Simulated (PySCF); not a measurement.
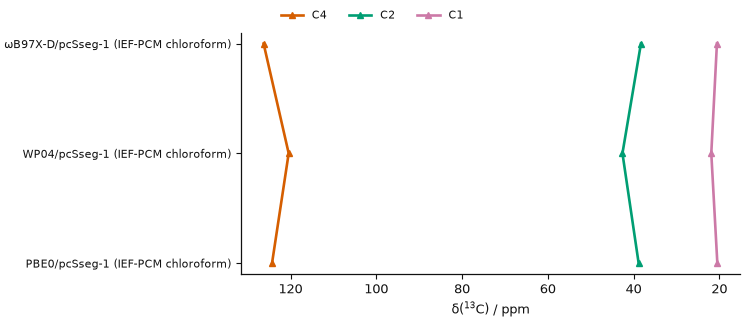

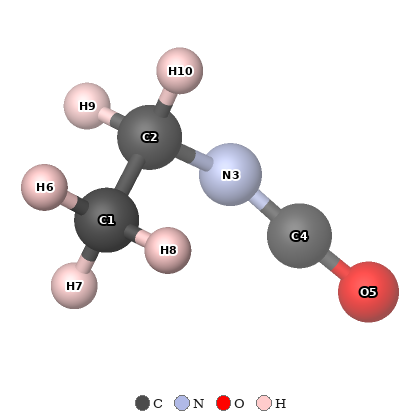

GIAO ¹³C shifts of C₃H₅NO, SMILES CCN=C=O at several levels, one geometry, PySCF, at a PBE0-D3(BJ)/def2-SVP geometry (no frequency check); values of one conformer, averaged over nuclei that symmetry, rotation about single bonds or inversion at nitrogen exchange, these motions taken as fast; other conformers aren't averaged in; each against TMS at the same level.

### Which of the plotted signals depends most on the level, and by how much?

That of C4: from 120.4 ppm (WP04/pcSseg-1 (IEF-PCM chloroform)) to 126.3 ppm (ωB97X-D/pcSseg-1 (IEF-PCM chloroform)), a spread of 5.9 ppm. The steadiest, C1, moves by 1.4 ppm.

### Do all levels give the signals in the same order?

Yes, the order of the signals is the same at every level.

Timing: 3 timed runs behind this (inputs of 10 atoms) took 5.9 to 7.2 s of wall time each, on one thread of Arm Neoverse V2. The hosts were shared, so the times are rough.
